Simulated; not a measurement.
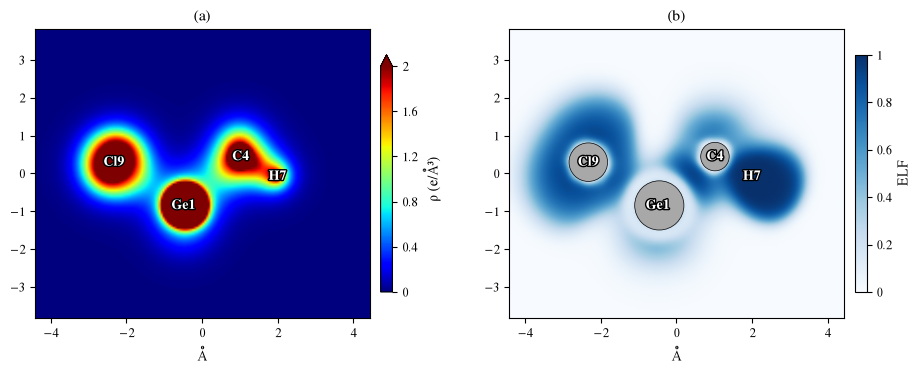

CH$_{5}$ClGe···H$_{2}$. (a) total electron density; (b) ELF on the plane of atoms C4, Ge1 and Cl9. Grey discs cover the atomic cores in the ELF map.

Method: RKS PBE-D4/def2-mTZVP.

```xyz
10

Ge    0.4633   -0.2038   -0.7676
H    -1.7888   -0.7195    2.3570
H     1.3906   -0.1894   -2.0086
C    -0.3421    1.5411   -0.3966
H    -0.9725    1.4825    0.4993
H     0.4440    2.2879   -0.2273
H    -0.9608    1.8632   -1.2460
H    -0.5762   -1.3462   -0.8677
Cl    1.7519   -0.7078    0.9392
H    -1.0401   -0.7837    2.3418
```

Describe what can be read from this map.

Atoms in the plane: Ge, C, H and Cl. C–Ge (1.96 Å): the density is about 0.85 e/Å³ at the midpoint; the ELF peaks at about 0.90 in the valence shell of C, 0.7 Å from its nucleus, and is about 0.70 at the midpoint. Ge–Cl (2.20 Å): ρ at the midpoint is about 0.69 e/Å³; the ELF peaks at about 0.85 in the valence shell of Cl, 0.9 Å from its nucleus, and is about 0.70 at the midpoint. C–H (1.10 Å): the density is about 1.9 e/Å³ at the midpoint; the ELF climbs to about 1 towards the hydrogen, as it does in any bond to H (an ordinary covalent bond to hydrogen). The ELF also peaks beside Cl9, away from the bonds: lone-pair regions.

Cost: the PBE-D4/def2-mTZVP relaxation behind this (10 atoms in its input) took 20 s on 2 threads of Arm Neoverse V1, with a peak memory of 0.19 GiB. Command: `dft run input.yaml --threads 2 --pin off --max-ram 3072MiB --backend cpu --events-out ev --progress --plain --runs-dir out`. The host was shared, so the time is rough. The program was a development build.
